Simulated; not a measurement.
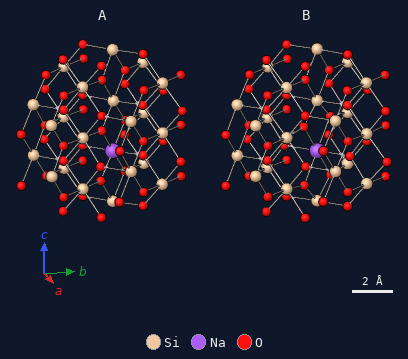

Two geometries of a defect cell of composition Si$_{23}$NaO$_{48}$ (cell charge −1), drawn at one scale. One is the start of a relaxation, the other its converged end. The picture is a ball-and-stick view of the atoms within 5.0 Å of the atom that moves most (axes of the cell of the calculation (origin shifted)), seen slightly off an axis.

These are results of DFT, PBEsol, PAW, plane waves, not measurements. Settings: plane-wave cutoff 420 eV; k-point mesh 1 × 1 × 1; mesh shifted by (0.25, 0.25, 0.25); collinear spin; atoms relaxed in a fixed cell; force threshold 0.03 eV/Å; at most 80 steps.

**Which of the two is the end point?**

Structure B is the relaxed one. The largest move is that of an O atom, 0.26 Å roughly along [1 −1 3]. By element the largest moves are O 0.26 Å, Si 0.06 Å, Na 0.04 Å. The cell doesn't change. Near-neighbour distances that change, for instance: Na–O 1.730 → 1.997 Å, Na–O 1.761 → 1.997 Å, Na–O 1.796 → 1.983 Å, O–Si 1.880 → 1.725 Å. Among the angles between lasting bonds that change: O–Si–O 80.6° → 97.5°, Si–O–Si 128.7° → 145.2°, O–Si–O 82.1° → 97.5°. After 4 geometry steps the energy has fallen by 5.434 eV per cell of the calculation. Largest force component: 5.9 eV/Å at the start, 0.024 eV/Å at the end. The program noted that the starting moments weren't kept.

Limits of the set-up: the periodic images lie only 8.0 Å apart, so the values are limited by the cell's size; the cell is charged, on a uniform background, and energies carry no finite-size correction.

The PBEsol relaxation behind this (72 atoms in its input) took 5.8 s on one NVIDIA GB200 GPU, with 8 threads of Arm Neoverse V2. Launch command: `dft run in.yaml --threads 8 --pin off --max-ram 118750MiB --runs-dir r --events-out ev --progress --plain --backend cuda --devices 0, --max-vram 170GiB`. The host was shared with other jobs. The program was a development build.
